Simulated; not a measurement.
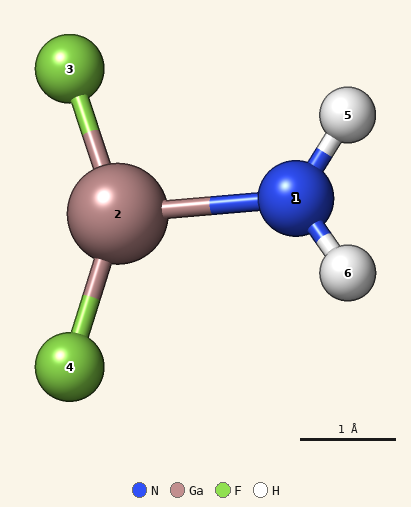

**Figure 1.** The structure as given in the input (ball-and-stick view, seen at a tilt; atoms are numbered from 1 in the order of the input). Sticks mark near contacts.

## Single-point calculation, with input and output: GaNH2F2 (charge +1)

- system: GaNH2F2, charge +1, multiplicity 2
- method: CAM-B3LYP/def2-SVP, UKS

The geometry was optimised with r2SCAN/def2-SVP.

**Output**
```
Functional definition: CAM-B3LYP
  name "CAM-B3LYP"
  parameter alpha = 0.19
  parameter beta = 0.46
  parameter omega = 0.33/bohr
  parameter ac = 0.81
  exchange = (1 - alpha - beta)*b88_x + beta*b88_x_sr(omega) + alpha*exact_x + beta*exact_x_lr(omega)
  correlation = (1 - ac)*vwn5_c + ac*lyp_c
819 factors; integrals over basis functions are off by at most 8.5e-4 eV
209 factors; integrals over basis functions are off by at most 5.5e-6 eV
mean field evaluation 1: about -59303.1976 eV, gradient 6.3e1 eV
mean field evaluation 2: about -59281.2765 eV, gradient 1.1e2 eV
mean field evaluation 4: about -59315.9962 eV, gradient 3.3e0 eV
mean field evaluation 8: about -59316.0944 eV, gradient 2.6e-1 eV
mean field evaluation 16: about -59316.0946 eV, gradient 2.4e-4 eV
mean field -59316.09464151 eV, -2179.8262721823 hartree, gradient 7.0e-5 eV, S^2 0.753813; 0 other end points of the search recorded, 0 dependent functions left out
reference -59316.09474572 eV, -2179.8262760120 hartree; 29, 28 occupied and 55, 56 virtual orbitals, 819 factors
Total energy: -59316.09474572 eV, -2179.8262760120 hartree
```

This output came from the following input.

**The input**
```yaml
crystal:
  periodic: [false, false, false]
  atoms:
    - symbol: N
      position_ang: [-0.351646, 0.900907, -0.071901]
    - symbol: Ga
      position_ang: [0.375960, -0.948474, 0.058459]
    - symbol: F
      position_ang: [1.751546, -0.915222, 1.063515]
    - symbol: F
      position_ang: [-0.606998, -1.979723, -0.876322]
    - symbol: H
      position_ang: [0.061950, 1.721436, 0.402046]
    - symbol: H
      position_ang: [-1.188812, 1.157076, -0.621896]
basis:
  gaussian: {orbitals: def2-SVP}
total_charge: 1
magnetization: {spin_polarized: true, initial_magnetization: 1}
hamiltonian: {xc: {name: CAM-B3LYP}}
```

Command:
```bash
dft run molecule.yaml --threads 1 --pin off --max-ram 3480MiB --events-out events.jsonl --progress --plain --runs-dir runs
```

**Summary**

| quantity | value |
| --- | --- |
| outcome | converged |
| total energy | −2179.826276 hartree |
| basis functions | 84 |
| ⟨S²⟩ | 0.754 |
| SCF solution under orbital rotations | stable |
| hardware | 1 thread of Arm Neoverse V2, 24 GiB of memory available, shared host |
| wall time | 4.5 s |
| peak memory | 0.24 GiB |
